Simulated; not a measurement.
# Layer-resolved density of states of stanene bilayer

The density of states of stanene bilayer, projected onto the atoms of each layer (PBE-D3(BJ), 48 × 48 k-points in the plane). Symbols along the top name the layers, the dashed line is the Fermi level. The brightest or darkest 1 % of values share one colour.

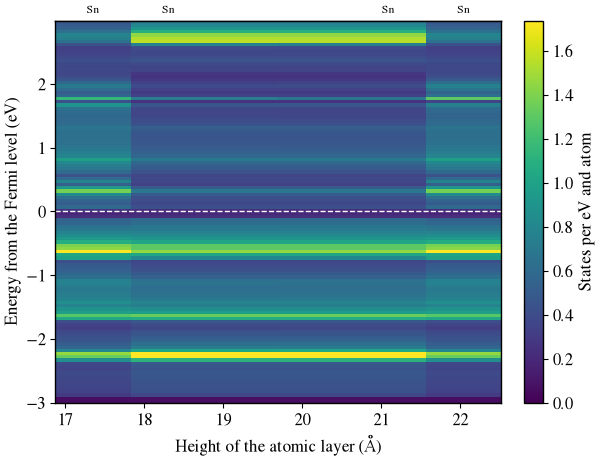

Within 1 eV of the Fermi level the Sn layers at 17.4 and 22.0 Å have the most states, 0.74 per eV and atom, and the Sn layers at 18.3 and 21.1 Å the fewest, 0.60. Spin–orbit coupling is left out. Whether such a sheet can be made isn't tested here.

Values given without a source come from calculations.

Cost of the run (SCF, bands and DOS, PBE-D3(BJ), Sn, 4 atoms, k-mesh 48×48×1, cutoff 420 eV): 2 min of wall time on 8 threads of Arm Neoverse V1, shared host.
